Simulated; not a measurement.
## Electronic structure of W4S8F (slab) in real space

Input file:

```
crystal:
  lattice:
    - [6.3191972961, 0.0, 0.0]
    - [-3.159598648, 5.4725853899, 0.0]
    - [0.0, 0.0, 18.6518826273]
  atoms:
    - { symbol: W, position: [0.0, 0.0, 0.2989479092] }
    - { symbol: W, position: [0.0, 0.5, 0.2989479092] }
    - { symbol: W, position: [0.5, 0.0, 0.2989479092] }
    - { symbol: W, position: [0.5, 0.5, 0.2989479092] }
    - { symbol: S, position: [0.1666666667, 0.3333333333, 0.3834402548] }
    - { symbol: S, position: [0.1666666667, 0.8333333333, 0.3834402548] }
    - { symbol: S, position: [0.6666666667, 0.3333333333, 0.3834402548] }
    - { symbol: S, position: [0.6666666667, 0.8333333333, 0.3834402548] }
    - { symbol: S, position: [0.1666666667, 0.3333333333, 0.2144555635] }
    - { symbol: S, position: [0.1666666667, 0.8333333333, 0.2144555635] }
    - { symbol: S, position: [0.6666666667, 0.3333333333, 0.2144555635] }
    - { symbol: S, position: [0.6666666667, 0.8333333333, 0.2144555635] }
    - { symbol: F, position: [0.5, 0.5, 0.4394655278], spin: 1.0 }
basis:
  ecutwfc: 420
kpoints:
  mp_grid: { grid: [6, 6, 1] }
hamiltonian:
  xc: pbe
  pseudopotentials: { kind: paw, paw: { folder: soft_1 } }
  dispersion: d3bj
scf:
  occupations: { method: gaussian, width: 0.05 }
output:
  forces: true
  eigenvalues: true
  populations: true
  write_density: true
  write_potential: true
  elf: true
  volumetric_format: npy
magnetization:
  spin_polarized: true
relax:
  adjacent_minimum: "off"
  f_tol: 0.025
  max_steps: 16
  constraints:
    - { sites: [0, 1, 2, 3, 4, 5, 6, 7, 8, 9, 10, 11] }
    - { sites: [12], fix: xy }
efield:
  axis: 3
  dipole_correction: true
  ramp_width: 0.04
```

Command:

```sh
dft run input.yaml --threads 4 --pin off --max-ram 12288MiB --backend cpu --events-out ev --progress --plain --runs-dir out
```

The fields are those of the run's last geometry, not of the input's.

A point of a scan over the structure, not its minimum; PAW files of the earlier set (soft_1); spin-polarised.

Method: DFT PBE+D3(BJ), scalar-relativistic, plane waves, PAW.

In a PAW calculation such maps are meaningful between the atoms, not at the nuclei.

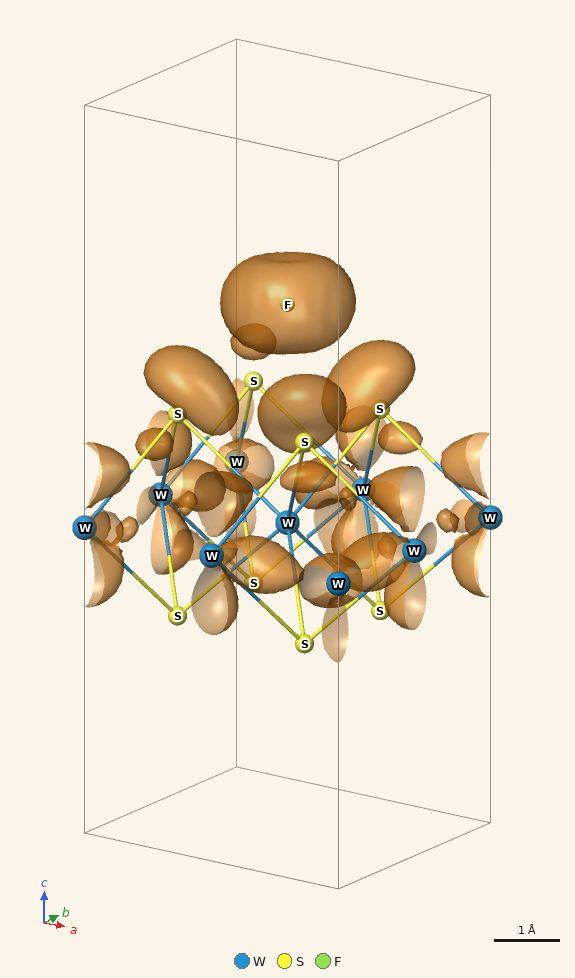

Figure 1. Isosurface of the spin density at +0.01 e/Å³ (orange), seen slightly off an axis. Sticks mark near contacts.

Describe the spin distribution.

Answer. The spin density sits on F: +0.4 μB in one cell of 13 atoms, with smaller moments on other sites: W (up to +0.05 μB): with much of the spin spread outside that site. The cell of the calculation (13 atoms) carries 0.8 μB of net spin moment.

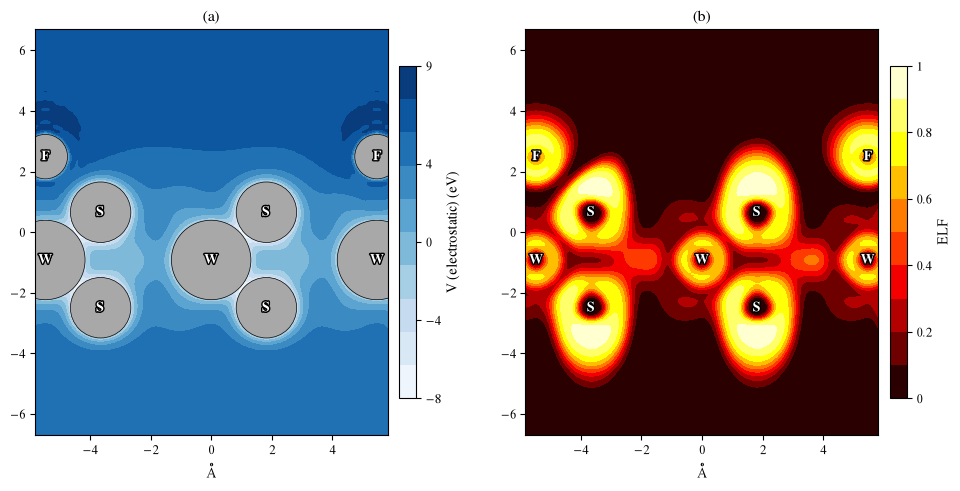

Figure 2. (a) electrostatic potential energy of an electron; (b) ELF on the (110) plane of the calculation cell, a cut from vacuum to vacuum. Grey discs cover the atomic cores in the potential map.

Read the bonding off the picture.

Answer.
- The section cuts through W, S and F sites.
- W–S (2.41 Å): the ELF peaks at about 0.85 in the valence shell of S, 0.8 Å from its nucleus, and is about 0.50 at the midpoint.
- S–F (2.59 Å): the ELF peaks at about 0.90 in the valence shell of S, 0.8 Å from its nucleus, and drops to about 0.10 between the two atoms (no shared electron pair shows on this line).
- The features right at W lie inside the PAW spheres, where the map follows smoothed inner orbitals and isn't to be read closely.

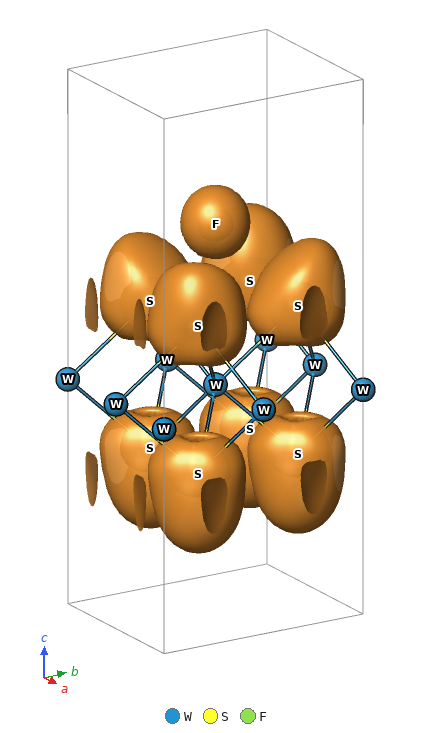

Figure 3. Isosurface of the ELF at 0.75 (orange), seen slightly off an axis. Only the valence region is drawn (cores and ρ < 0.01 e/Å³ removed). Sticks mark near contacts.

Identify the bonds, lone pairs and shells in this picture.

Answer. The surface consists of one region wrapped around F (its valence shell) and eight regions wrapped around S (the valence shell of each), counted in one cell of 13 atoms. Counts are for one cell; the picture repeats the cell along the surface.

Does the calculation give a band gap?

Answer. It is metallic or semimetallic at this level of theory: no gap opens.

The PBE+D3(BJ) relaxation behind this (13 atoms in its input) needed 2.6 min of wall time on 4 threads of Arm Neoverse V1, with a peak memory of 1.5 GiB. The host was shared, and the program was a development build.
